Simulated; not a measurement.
# AlBSb2: from a guess to a relaxed structure

The task: take a trial cell of AlBSb2 to zero force and stress.

Method: DFT PBE, scalar-relativistic, plane waves, PAW.

### Step 1. The system as given

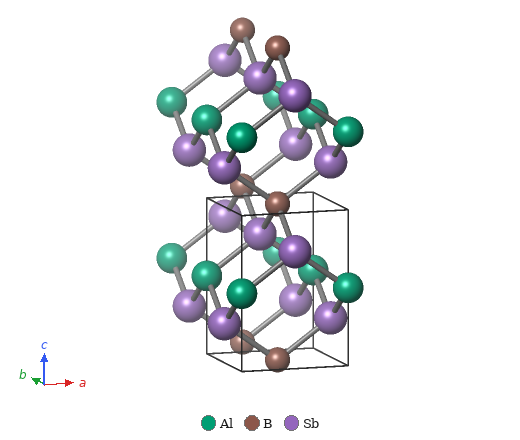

Start, viewed slightly off an axis; aluminium teal, boron brown, antimony purple. 1×2×2 cells are drawn. Atoms on the faces are drawn again on the opposite ones.

Coordinates:

```cif
data_structure
_symmetry_space_group_name_H-M 'P-4m2'
_symmetry_Int_Tables_number 115
_cell_length_a 3.8944
_cell_length_b 3.8944
_cell_length_c 5.5075
_cell_angle_alpha 90.000
_cell_angle_beta 90.000
_cell_angle_gamma 90.000
_cell_volume 83.53
loop_
_atom_site_label
_atom_site_type_symbol
_atom_site_symmetry_multiplicity
_atom_site_Wyckoff_symbol
_atom_site_fract_x
_atom_site_fract_y
_atom_site_fract_z
_atom_site_occupancy
Al1 Al 1 d 0.00000 0.00000 0.50000 1
B1 B 1 b 0.50000 0.50000 0.00000 1
Sb1 Sb 2 g 0.50000 0.00000 0.75000 1
```

The start is an ordering of an alloy on its end members' structure types: elements ordered on the sites of the AlSb type, B/Al on Al (P-4m2, No. 115).

### Step 2. Probe: one point on a coarse mesh

The input, input.yaml:

```yaml
crystal:
  lattice:
    - [3.89439815, 0.0, 0.0]
    - [0.0, 3.89439815, 0.0]
    - [0.0, 0.0, 5.50751067]
  atoms:
    - { symbol: Al, position: [0.0, 0.0, 0.5] }
    - { symbol: B, position: [0.5, 0.5, 0.0] }
    - { symbol: Sb, position: [0.5, 0.0, 0.75] }
    - { symbol: Sb, position: [0.0, 0.5, 0.25] }
basis:
  ecutwfc: 420
kpoints:
  mp_grid: { grid: [4, 4, 4] }
hamiltonian:
  xc: pbe
scf:
  occupations: { method: gaussian, width: 0.1 }
  lower_state_search: "off"
output:
  forces: true
  stress: true
  eigenvalues: true
```

Launch:

```console
dft run input.yaml --threads 1 --pin off --max-ram 2560MiB --backend cpu --events-out ev --progress --plain --runs-dir out
```

Log, shortened:

```text
Warning: RAYON_NUM_THREADS=1 ignored (pool sized by the plan → 1); use --threads N
[...]
Pseudopotentials: kind: paw
Pseudopotential: Al, paw, valence charge 3, recommended cutoff 420 eV (normal), Al.paw
Pseudopotential: B, paw, valence charge 3, recommended cutoff 420 eV (normal), B.paw
Pseudopotential: Sb, paw, valence charge 15, recommended cutoff 420 eV (normal), Sb.paw
Functional definition: PBE
[...]
Crystal: 4 atoms, lattice volume = 83.529 Å³
Basis set: ecut = 420 eV, 1659 PW (Γ), exchange–correlation on 54×54×80 points (8 copies of the dense FFT grid, shifted against one another)
Bands: 22, of which v1, the nominal top of the filled ones, is band 18 counted from 1 (17 counted from 0)
Symmetry: 8 space group operations
[...]
SCF converged after 7 iterations
Free energy (F): -13659.861005 eV
[...]
E sigma→0 (E₀):  -13659.859990 eV
Entropy (-TS):   -0.002031 eV (-0.508 meV/atom)
Fermi energy:    9.629661 eV
[...]
--- Forces (eV/Å), atoms counted from 1 ---
  atom   1  Al     0.00000000    -0.00000000    -0.00000000
  atom   2  B      0.00000000    -0.00000000    -0.00000000
  atom   3  Sb    -0.00000000     0.00000000     3.93242454
  atom   4  Sb     0.00000000     0.00000000    -3.93242454
[...]
--- Stress (GPa, compression-positive) ---
       16.570122       0.000000       0.000000
        0.000000      16.570122       0.000000
        0.000000       0.000000      14.776335
  P = ⅓ Tr σ = 15.9722 GPa (159.722 kbar)
--- Band table (eV; the first three rows and the last of 18) ---
[... band rows left out ...]
[...]
```

It took 3.5 s on 1 thread of AMD EPYC 7R43 (Zen 3), shared host; peak memory 0.37 GiB.

Read-out: pressure 16.0 GPa, largest force 3.93 eV/Å, gap on this mesh none (metal). A guess like this is first relaxed loosely on the coarse mesh.

(Part 1 of 3 ends here.)
